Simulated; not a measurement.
**Decaying states in the gap of LaYTeS2**

Aim: relax a made-up compound, LaYTeS2, and see how good a tunnel barrier it would be. It is built by putting La for part of the Y in the Y2TeS2 structure of space group Immm, with the volume rescaled by atomic radii. The parent structure comes from the Materials Project.

Main program and level: unnamed code; LDA DFT, plane waves, PAW files, in the first sound run; inputs show where later runs differ.

The structure was built from a prototype and need not be the compound's stable phase.

**1. The starting structure**

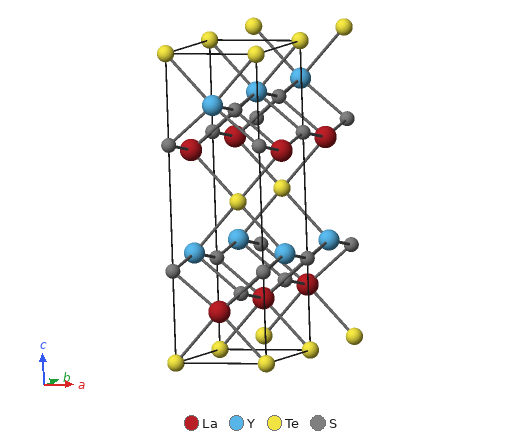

Start, viewed slightly off an axis; lanthanum red, yttrium blue, tellurium yellow, sulfur grey. 1×2×1 cells are drawn. This picture shows the conventional cell, with its axes. Some periodic images of atoms are drawn too.

Structure file:

```cif
data_structure
_symmetry_space_group_name_H-M 'P 1'
_symmetry_Int_Tables_number 1
_cell_length_a 7.6668
_cell_length_b 7.6668
_cell_length_c 7.6668
_cell_angle_alpha 147.741
_cell_angle_beta 138.478
_cell_angle_gamma 53.534
_cell_volume 158.49
loop_
_atom_site_label
_atom_site_type_symbol
_atom_site_fract_x
_atom_site_fract_y
_atom_site_fract_z
_atom_site_occupancy
La1 La 0.83348 0.33348 0.50000 1
Y2 Y 0.16652 0.66652 0.50000 1
Te3 Te 0.00000 0.00000 0.00000 1
S4 S 0.70349 0.70349 0.00000 1
S5 S 0.29651 0.29651 0.00000 1
```

**2. Cell and atoms at rest**

The substituted atoms don't fit the parent's cell, so cell and atoms relax together. A small smearing keeps the run stable in case the gap closes on the way.

Contents of input.yaml:

```yaml
crystal:
  lattice:
    - [-2.1299022421, 2.7176649685, 6.8452907958]
    - [2.1299022421, -2.7176649685, 6.8452907958]
    - [2.1299022421, 2.7176649685, -6.8452907958]
  atoms:
    - { symbol: La, position: [0.83347957, 0.33347957, 0.5] }
    - { symbol: "Y", position: [0.16652043, 0.66652043, 0.5] }
    - { symbol: Te, position: [0.0, 0.0, 0.0] }
    - { symbol: S, position: [0.70348905, 0.70348905, 0.0] }
    - { symbol: S, position: [0.29651095, 0.29651095, 0.0] }
kpoints:
  mp_grid: { grid: [6, 6, 6] }
scf:
  occupations: { method: gaussian, width: 0.03 }
hamiltonian:
  xc: lda
output:
  forces: true
  stress: true
relax:
  f_tol: 0.02
  max_steps: 60
  cell: {}
```

Run with:

```sh
dft run input.yaml --threads 2 --pin off --max-ram 4096MiB --backend cpu --events-out ev --progress --plain --runs-dir out
```

Numbers of over 12 decimals in the logs are rounded to 6 here.

The program printed:

```text
basis.fft_grid_basis auto: the FFT boxes are laid along the combinations [[1, 0, 1], [0, 1, 1], [0, 0, 1]] of the cell's own vectors, 5.435, 4.260 and 7.667 Å long. The dense box has 40×30×54 points. Along the cell's own vectors, as sized, it would have 54×54×54, 2.43 times as many. Of the 4 symmetry operations that the crystal satisfies within crystal.symmetry.tolerance (time reversal apart; of a slab, those that ke [...]
Engine: dft, aarch64-unknown-linux-gnu
Pseudopotentials: kind: paw
Pseudopotential: La, paw, valence charge 11, recommended cutoff 420 eV (normal), La.paw
Pseudopotential: Y, paw, valence charge 11, recommended cutoff 420 eV (normal), Y.paw
Pseudopotential: Te, paw, valence charge 16, recommended cutoff 420 eV (normal), Te.paw
Pseudopotential: S, paw, valence charge 6, recommended cutoff 420 eV (normal), S.paw
Functional definition: SPW92
  exchange = slater_x
  correlation = pw_c
Crystal: 5 atoms, lattice volume = 158.492 Å³
Basis set: ecut = 420 eV, 3085 PW (Γ), FFT grids on a1+a3, a2+a3, a3
Bands: 30, of which v1, the nominal top of the filled ones, is band 25 counted from 1 (24 counted from 0)
Symmetry: 4 space group operations
Space group: Imm2 (ITA 44), of the structure as read, at distance tolerance 5.4e-5 Å
k-points: 46 of 216 (time reversal used)
Non-local potential: La, projectors of the file, l = 0: 3, l = 1: 2, l = 2: 2, l = 3: 3
Non-local potential: Y, projectors of the file, l = 0: 3, l = 1: 2, l = 2: 2, l = 3: 1
Non-local potential: Te, projectors of the file, l = 0: 2, l = 1: 2, l = 2: 2, l = 3: 2
Non-local potential: S, projectors of the file, l = 0: 2, l = 1: 2, l = 2: 2
PAW form: soft (Blöchl's): semilocal exchange-correlation on the pseudo side does not see the compensation charge
PAW frozen core: La, regenerated for the run's functional, and the local potential with it (the file was generated under x = pbe(κ = 0.804, μ = 0.219515), c = pbe(β = 0.066725))
PAW frozen core: Y, regenerated for the run's functional, and the local potential with it (the file was generated under x = pbe(κ = 0.804, μ = 0.219515), c = pbe(β = 0.066725))
PAW frozen core: Te, regenerated for the run's functional, and the local potential with it (the file was generated under x = pbe(κ = 0.804, μ = 0.219515), c = pbe(β = 0.066725))
PAW frozen core: S, regenerated for the run's functional, and the local potential with it (the file was generated under x = pbe(κ = 0.804, μ = 0.219515), c = pbe(β = 0.066725))
PAW one-centre angular grid: La, 590 points (default); XC on 64 Gauss nodes
PAW one-centre angular grid: Y, 590 points (default); XC on 64 Gauss nodes
PAW one-centre angular grid: Te, 590 points (default); XC on 64 Gauss nodes
PAW one-centre angular grid: S, 110 points (default); XC on 64 Gauss nodes
Initial density: superposition of atomic densities (neutral atoms: chi_scale 0, normalization atom), corrected by the library's trained network
Initial wavefunctions: pseudopotential atomic-orbital guess
Functional: x = slater, c = lda
SCF iter   1: F=—  HF=-18397.372833 eV  |F-HF|=—  |Δ(HF+E_count)|=         —  Δρ=5.17e-3  dr2=4.42e-2  ethr=1.77e-3  ⟨swp⟩=6.2  Hψ=5918  notcnv=0
preconditioner: auto → Resta (q_TF=auto, 2.251 Å⁻¹)  ε∞=4.2  [insulator: Δε(μ)=1.755 eV  Ē_g=9.049 eV  σ=0.030 eV  W_gap=1.00  n_scr=32 (ndim 8)  ℏωp=16.2 eV  f_vac=0.092  D(μ)=0.00/eV (n_scr^D=0)  ε∞_Penn≈4.2]
SCF iter   2: F=—  HF=-18397.363453 eV  |F-HF|=—  |Δ(HF+E_count)|=   9.38e-3  Δρ=2.53e-3  dr2=6.75e-3  ethr=8.83e-5  ⟨swp⟩=3.7  Hψ=2804  notcnv=0  defer=46
SCF iter   3: F=—  HF=-18397.362500 eV  |F-HF|=—  |Δ(HF+E_count)|=   9.52e-4  Δρ=7.42e-4  dr2=7.99e-4  ethr=1.35e-5  ⟨swp⟩=2.6  Hψ=2288  notcnv=0  defer=46
SCF iter   4: F=—  HF=-18397.362522 eV  |F-HF|=—  |Δ(HF+E_count)|=   2.20e-5  Δρ=1.27e-4  dr2=5.64e-5  ethr=1.60e-6  ⟨swp⟩=2.0  Hψ=1929  notcnv=0  defer=46
SCF iter   5: F=—  HF=-18397.362534 eV  |F-HF|=—  |Δ(HF+E_count)|=   1.15e-5  Δρ=4.86e-5  dr2=9.90e-6  ethr=1.13e-7  ⟨swp⟩=2.0  Hψ=1809  notcnv=0  defer=46
SCF iter   6: F=—  HF=-18397.362537 eV  |F-HF|=—  |Δ(HF+E_count)|=   3.06e-6  Δρ=1.35e-5  dr2=8.15e-7  ethr=1.98e-8  ⟨swp⟩=2.0  Hψ=1943  notcnv=0  defer=46
SCF iter   7: F=-18397.362537 eV  HF=-18397.362537 eV  |F-HF|=4.06e-8  |Δ(HF+E_count)|=   2.64e-7  Δρ=5.50e-6  dr2=9.85e-8  ethr=2.00e-10  ⟨swp⟩=5.7  Hψ=5810  notcnv=0
SCF 1 converged in 7 iterations: F = -18397.362537 eV  dr2 = 9.85e-8
  greatest PAW one-centre occupation: 0.999 electrons in one spin orbital (limit 2), on the Te atom at site 2 (counted from 0), in its partial waves of l = 2
relax step   1: F+E_penalty+E_count = -18397.36253724 eV  Δ(F+E_penalty+E_count) = +0.000e0 eV  max|allowed force component| = 8.703e-1 eV/Å  Δτ_max = 0.0000 Å  P = -1.078 GPa  Ω = 158.492 Å³  (7 SCF iters, dr2 threshold 1.00e-7 eV, accepted)
Crystal: 5 atoms, lattice volume = 155.210 Å³
Basis set: ecut = 420 eV, 3041 PW (Γ), FFT grids on a1+a3, a2+a3, a3
Initial density: handed on by an earlier stage of this run
Initial wavefunctions: those handed on with the density
iter 1 solved again at ethr=3.71e-4 eV; its pass at ethr=3.10e-3 eV (dr2=1.86e-1 eV) is discarded
SCF iter   1: F=—  HF=-18397.492947 eV  |F-HF|=—  |Δ(HF+E_count)|=         —  Δρ=7.32e-3  dr2=1.88e-1  ethr=3.71e-4  ⟨swp⟩=1.9  Hψ=9543  notcnv=0
preconditioner: auto → Resta (q_TF=auto, 2.259 Å⁻¹)  ε∞=4.2  [insulator: Δε(μ)=1.841 eV  Ē_g=9.142 eV  σ=0.030 eV  W_gap=1.00  n_scr=32 (ndim 8)  ℏωp=16.3 eV  f_vac=0.083  D(μ)=0.00/eV (n_scr^D=0)  ε∞_Penn≈4.2]
SCF iter   2: F=—  HF=-18397.444644 eV  |F-HF|=—  |Δ(HF+E_count)|=   4.83e-2  Δρ=2.88e-3  dr2=1.91e-2  ethr=3.71e-4  ⟨swp⟩=5.1  Hψ=2703  notcnv=0  defer=9
SCF iter   3: F=—  HF=-18397.439219 eV  |F-HF|=—  |Δ(HF+E_count)|=   5.42e-3  Δρ=7.89e-4  dr2=1.05e-3  ethr=3.83e-5  ⟨swp⟩=3.3  Hψ=2989  notcnv=0  defer=27
SCF iter   4: F=—  HF=-18397.439032 eV  |F-HF|=—  |Δ(HF+E_count)|=   1.87e-4  Δρ=1.71e-4  dr2=9.22e-5  ethr=2.11e-6  ⟨swp⟩=3.1  Hψ=2671  notcnv=0  defer=32
SCF iter   5: F=—  HF=-18397.439026 eV  |F-HF|=—  |Δ(HF+E_count)|=   6.14e-6  Δρ=6.50e-5  dr2=1.53e-5  ethr=1.84e-7  ⟨swp⟩=2.4  Hψ=2074  notcnv=0  defer=31
SCF iter   6: F=—  HF=-18397.439027 eV  |F-HF|=—  |Δ(HF+E_count)|=   1.60e-6  Δρ=2.13e-5  dr2=1.73e-6  ethr=3.07e-8  ⟨swp⟩=2.0  Hψ=2014  notcnv=0  defer=31
SCF iter   7: F=-18397.439027 eV  HF=-18397.439027 eV  |F-HF|=4.09e-8  |Δ(HF+E_count)|=   1.73e-7  Δρ=8.45e-6  dr2=1.71e-7  ethr=1.00e-9  ⟨swp⟩=5.0  Hψ=5369  notcnv=0
SCF 2 converged in 7 iterations: F = -18397.439027 eV  dr2 = 1.71e-7
relax step   2: F+E_penalty+E_count = -18397.43902731 eV  Δ(F+E_penalty+E_count) = -7.649e-2 eV  max|allowed force component| = 6.656e-1 eV/Å  Δτ_max = 0.1949 Å  P = +0.074 GPa  Ω = 155.210 Å³  energy of the carried Pulay correction = +2.229e-4 eV  (7 SCF iters, dr2 threshold 5.00e-7 eV, accepted)
Crystal: 5 atoms, lattice volume = 155.702 Å³
iter 1 solved again at ethr=7.67e-5 eV; its pass at ethr=3.10e-3 eV (dr2=3.83e-2 eV) is discarded
SCF iter   1: F=—  HF=-18397.508754 eV  |F-HF|=—  |Δ(HF+E_count)|=         —  Δρ=3.23e-3  dr2=3.77e-2  ethr=7.67e-5  ⟨swp⟩=2.1  Hψ=9048  notcnv=0
preconditioner: auto → Resta (q_TF=auto, 2.258 Å⁻¹)  ε∞=4.2  [insulator: Δε(μ)=1.877 eV  Ē_g=9.069 eV  σ=0.030 eV  W_gap=1.00  n_scr=32 (ndim 8)  ℏωp=16.3 eV  f_vac=0.086  D(μ)=0.00/eV (n_scr^D=0)  ε∞_Penn≈4.2]
SCF iter   2: F=—  HF=-18397.499311 eV  |F-HF|=—  |Δ(HF+E_count)|=   9.44e-3  Δρ=1.23e-3  dr2=3.21e-3  ethr=7.54e-5  ⟨swp⟩=4.5  Hψ=2398  notcnv=0
SCF iter   3: F=—  HF=-18397.498359 eV  |F-HF|=—  |Δ(HF+E_count)|=   9.52e-4  Δρ=3.53e-4  dr2=1.83e-4  ethr=6.43e-6  ⟨swp⟩=2.4  Hψ=2768  notcnv=0  defer=4
SCF iter   4: F=—  HF=-18397.498326 eV  |F-HF|=—  |Δ(HF+E_count)|=   3.31e-5  Δρ=8.59e-5  dr2=1.19e-5  ethr=3.67e-7  ⟨swp⟩=2.0  Hψ=2454  notcnv=0  defer=4
SCF iter   5: F=—  HF=-18397.498327 eV  |F-HF|=—  |Δ(HF+E_count)|=   4.42e-7  Δρ=2.36e-5  dr2=1.18e-6  ethr=2.39e-8  ⟨swp⟩=2.0  Hψ=1789  notcnv=0  defer=4
SCF iter   6: F=-18397.498327 eV  HF=-18397.498327 eV  |F-HF|=5.16e-9  |Δ(HF+E_count)|=   1.61e-7  Δρ=5.87e-6  dr2=1.12e-7  ethr=1.00e-9  ⟨swp⟩=5.0  Hψ=5589  notcnv=0
SCF 3 converged in 6 iterations: F = -18397.498327 eV  dr2 = 1.12e-7
relax step   3: F+E_penalty+E_count = -18397.49832670 eV  Δ(F+E_penalty+E_count) = -5.930e-2 eV  max|allowed force component| = 4.679e-2 eV/Å  Δτ_max = 0.0811 Å  P = -0.088 GPa  Ω = 155.702 Å³  energy of the carried Pulay correction = +1.892e-4 eV  (6 SCF iters, dr2 threshold 5.00e-7 eV, accepted)
[...]
relax step   4: F+E_penalty+E_count = -18397.49995619 eV  Δ(F+E_penalty+E_count) = -1.629e-3 eV  max|allowed force component| = 1.542e-2 eV/Å  Δτ_max = 0.0145 Å  P = +0.012 GPa  Ω = 155.673 Å³  energy of the carried Pulay correction = +1.912e-4 eV  (5 SCF iters, dr2 threshold 2.32e-7 eV, accepted)
[...]
relax step   5: F+E_penalty+E_count = -18397.50016913 eV  Δ(F+E_penalty+E_count) = -2.129e-4 eV  max|allowed force component| = 1.579e-2 eV/Å  Δτ_max = 0.0101 Å  P = -0.072 GPa  Ω = 156.035 Å³  energy of the carried Pulay correction = +1.665e-4 eV  (6 SCF iters, dr2 threshold 2.99e-8 eV, accepted)
[...]
relax step   6: F+E_penalty+E_count = -18397.50026747 eV  Δ(F+E_penalty+E_count) = -9.834e-5 eV  max|allowed force component| = 7.385e-3 eV/Å  Δτ_max = 0.0015 Å  P = -0.005 GPa  Ω = 155.863 Å³  energy of the carried Pulay correction = +1.781e-4 eV  (4 SCF iters, dr2 threshold 6.08e-8 eV, accepted)
Initial wavefunctions: pseudopotential atomic-orbital guess (no wavefunctions were taken with the density)
iter 1 solved again at ethr=2.54e-7 eV; its pass at ethr=3.10e-3 eV (dr2=1.27e-4 eV) is discarded
SCF iter   1: F=—  HF=-18397.500102 eV  |F-HF|=—  |Δ(HF+E_count)|=         —  Δρ=1.67e-5  dr2=8.06e-8  ethr=2.54e-7  ⟨swp⟩=4.2  Hψ=10389  notcnv=0
eigensolver tolerance schedule: the retry pair's looser diagonalisation over-reported the residual by 1573.92 of it (diagonalisation noise at 0.15 of the residual, at the tolerance the schedule requests for it); recorded, not acted on — ethr = c·dr2/N_el stays at c = 1.0e-1
preconditioner: auto → Resta (q_TF=auto, 2.257 Å⁻¹)  ε∞=4.2  [insulator: Δε(μ)=1.887 eV  Ē_g=9.126 eV  σ=0.030 eV  W_gap=1.00  n_scr=32 (ndim 8)  ℏωp=16.3 eV  f_vac=0.088  D(μ)=0.00/eV (n_scr^D=0)  ε∞_Penn≈4.2]
SCF iter   2: F=—  HF=-18397.500099 eV  |F-HF|=—  |Δ(HF+E_count)|=   2.72e-6  Δρ=8.43e-6  dr2=2.28e-8  ethr=1.61e-10  ⟨swp⟩=3.2  Hψ=3197  notcnv=0
SCF iter   3: F=—  HF=-18397.500100 eV  |F-HF|=—  |Δ(HF+E_count)|=   5.06e-8  Δρ=1.93e-6  dr2=3.81e-9  ethr=4.57e-11  ⟨swp⟩=2.7  Hψ=2445  notcnv=0
SCF iter   4: F=—  HF=-18397.500100 eV  |F-HF|=—  |Δ(HF+E_count)|=   2.02e-9  Δρ=3.83e-7  dr2=5.73e-10  ethr=7.62e-12  ⟨swp⟩=2.0  Hψ=1754  notcnv=0
SCF iter   5: F=—  HF=-18397.500100 eV  |F-HF|=—  |Δ(HF+E_count)|=  1.35e-10  Δρ=1.61e-7  dr2=6.10e-11  ethr=1.15e-12  ⟨swp⟩=2.0  Hψ=1750  notcnv=0
SCF iter   6: F=-18397.500100 eV  HF=-18397.500100 eV  |F-HF|=0.00e0  |Δ(HF+E_count)|=  1.46e-11  Δρ=4.21e-8  dr2=5.47e-12  ethr=1.00e-12  ⟨swp⟩=5.0  Hψ=5302  notcnv=0
SCF 7 converged in 6 iterations: F = -18397.500100 eV  dr2 = 5.47e-12
relax step   7: F+E_penalty+E_count = -18397.50009953 eV  Δ(F+E_penalty+E_count) = +1.679e-4 eV  max|allowed force component| = 7.393e-3 eV/Å  Δτ_max = 0.0000 Å  P = -0.005 GPa  Ω = 155.863 Å³  stress off target by 1.18e-2 GPa  SCF on the basis re-selected at this cell (its energy is not comparable with the rows above)  (6 SCF iters)
basis re-selected at this cell: Δ(F+E_penalty+E_count) = +1.679e-4 eV, ΔP = -0.000 GPa vs the last step (what re-selecting the basis moved, of the pressure what is left beyond the Pulay correction that the steps carried, after the strain that the cell walked since its last selection, with what the two solves' SCF thresholds leave and, on support functions, any second-order correction that the steps lacked; it is no measure of the basis error at this ecutwfc). The dense FFT grid was sized anew with the basis: this SCF ran on 36×30×54 points, the steps before it on 40×30×54, so part of this shift can come from that change (see relax.cell in the input reference). [rest of the remark cut]
SCF converged after 6 iterations
Free energy (F): -18397.500100 eV
Harris-Foulkes:  -18397.500100 eV  (|F-HF|=0.00e0)
Internal energy: -18397.500100 eV  (E = F + TS)
E sigma→0 (E₀):  -18397.500100 eV
Fermi energy:    6.990149 eV
--- Per-component energies (eV) ---
  E_band       = -507.582158
  E_kinetic    = 897.315778
  E_local      = -3190.064297  (includes V_loc(G=0)·N_el)
  E_nonlocal   = -91.160251
  E_hartree    = 1512.795815
  E_xc         = -628.980836
  E_vxc        = -629.599452  (∫ρ·V_xc dr)
  E_paw        = -13617.763529  (= ΣΔE_a)
  E_vpaw       = -519.665306  (= ΣTr[D̂ρ^β])
  E_aug_tail   = -0.000197  (compensation charges beyond the density's cutoff)
  E_ewald      = -3281.279941
  E_core_change = 1.637358  (= ΣΔE_core)
  E_smearing   = -0.000000  (= −TS)
  E_closure    = 0.000000  (closes the sum)
  Σ components = -18397.500100   (vs F -18397.500100, Δ=0.00e0)
--- Forces (eV/Å), atoms counted from 1 ---
  atom   1  La     0.00000000     0.00000000     0.00739508
  atom   2  Y      0.00000000     0.00000000    -0.00580236
  atom   3  Te     0.00000000     0.00000000    -0.00123364
  atom   4  S      0.00000000     0.00000000    -0.00183260
  atom   5  S      0.00000000     0.00000000     0.00148443
  max |Σ_I F_I| component: 1.09e-5 eV/Å
--- Stress (GPa, compression-positive) ---
        0.007538       0.000000       0.000000
        0.000000      -0.011807       0.000000
        0.000000       0.000000      -0.010884
  P = ⅓ Tr σ = -0.0051 GPa (-0.051 kbar)
--- Relaxed structure (6 steps of the walk, 6 accepted, 1 SCFs on fresh bases) ---
  F+E_penalty+E_count = -18397.50009953 eV   max|allowed force component| = 7.393e-3 eV/Å   (the final SCF, on the basis selected at the relaxed cell)
  cell:  # Å, volume = 155.8634 Å³
    - [-2.131211, 2.663473, 6.864509]
    - [2.131211, -2.663473, 6.864509]
    - [2.131211, 2.663473, -6.864509]
  atoms:
    - { symbol: La, position: [0.838627, 0.338627, 0.500000] }
    - { symbol: Y, position: [0.165705, 0.665705, 0.500000] }
    - { symbol: Te, position: [0.00806821, 0.00806821, 1.1083940039713283e-18] }
    - { symbol: S, position: [0.703222, 0.703222, -1.7562835578587404e-18] }
    - { symbol: S, position: [0.284377, 0.284377, -2.3916995265898514e-18] }
```

Elapsed: 65 s, on 2 threads of Arm Neoverse V2, shared host; peak memory 0.5 GiB.

Step by step:

| step | energy less that of the first step (eV) | largest force component (eV/Å) | pressure (GPa) | volume (Å³) |
| --- | --- | --- | --- | --- |
| 1 | 0.0000 | 0.8703 | -1.08 | 158.49 |
| 2 | -0.0765 | 0.6656 | 0.07 | 155.21 |
| 3 | -0.1358 | 0.0468 | -0.09 | 155.70 |
| 4 | -0.1374 | 0.0154 | 0.01 | 155.67 |
| 5 | -0.1376 | 0.0158 | -0.07 | 156.03 |
| 6 | -0.1377 | 0.0074 | 0.00 | 155.86 |
| 7* | -0.1376 | 0.0074 | -0.01 | 155.86 |

Relaxation steps marked * repeat the geometry before them on a plane-wave basis chosen anew for their cell, so energy and pressure can jump there.

Forces are held to the 4 operations that the run works with; a distortion that breaks them can't arise in this run.

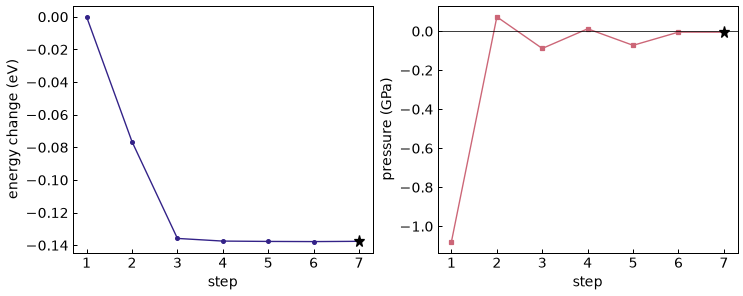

Energy and pressure along the relaxation. Stars mark steps on a basis chosen anew.

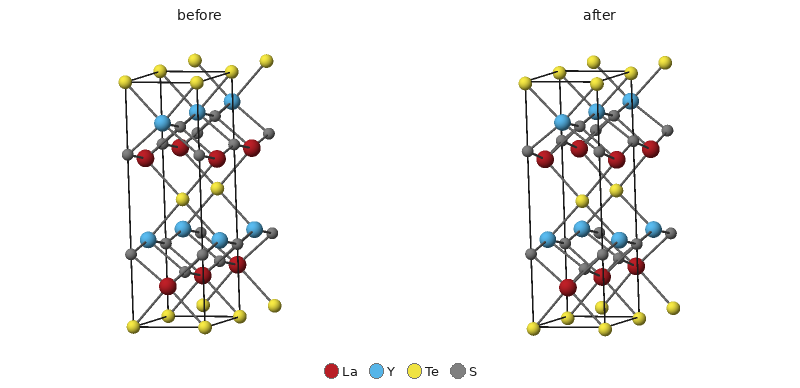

Before and after, at one scale.

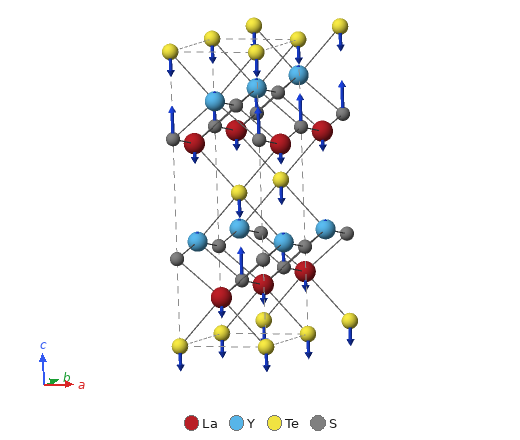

Displacements in the relaxation, exaggerated, measured against the changing cell; the longest in the cell stands for 0.17 Å. 1×2×1 conventional cells are drawn. Some periodic images of atoms are drawn too.

| conventional cell, symmetrised | before | after | change |
| --- | --- | --- | --- |
| a (Å) | 4.260 | 4.262 | +0.1 % |
| b (Å) | 5.435 | 5.327 | -2.0 % |
| c (Å) | 13.691 | 13.729 | +0.3 % |
| volume (Å³/atom) | 31.70 | 31.17 | -1.7 % |

The atoms that moved most (Å, as changes of fractional coordinates times the final cell):

| atom | dx | dy | dz | length |
| --- | --- | --- | --- | --- |
| S5 | 0.000 | 0.000 | -0.167 | 0.167 |
| Te3 | 0.000 | 0.000 | 0.111 | 0.111 |
| La1 | 0.000 | 0.000 | 0.071 | 0.071 |
| Y2 | 0.000 | 0.000 | -0.011 | 0.011 |

Final coordinates:

```cif
data_structure
_symmetry_space_group_name_H-M 'P 1'
_symmetry_Int_Tables_number 1
_cell_length_a 7.6654
_cell_length_b 7.6654
_cell_length_c 7.6654
_cell_angle_alpha 147.714
_cell_angle_beta 139.335
_cell_angle_gamma 52.848
_cell_volume 155.86
loop_
_atom_site_label
_atom_site_type_symbol
_atom_site_fract_x
_atom_site_fract_y
_atom_site_fract_z
_atom_site_occupancy
La1 La 0.83863 0.33863 0.50000 1
Y2 Y 0.16571 0.66571 0.50000 1
Te3 Te 0.00807 0.00807 0.00000 1
S4 S 0.70322 0.70322 0.00000 1
S5 S 0.28438 0.28438 0.00000 1
```

This step gave:

| Item | Value |
| --- | --- |
| free energy | -18397.5001 eV |
| Fermi energy | 6.990 eV |
| pressure | -0.005051 GPa |

The largest force component on a free atom ends at 0.0074 eV/Å.

[end of part 1 of 2]

[Logs are printed without paths, hosts, clocks, repeated set-up lines and the standing remarks that a program may print on its own settings, such as how far it seeks lower states.]

[Hosts, paths, dates, database ids (printed as entryN), source tags and the programs' standing remarks are cut or masked in the printed files.]
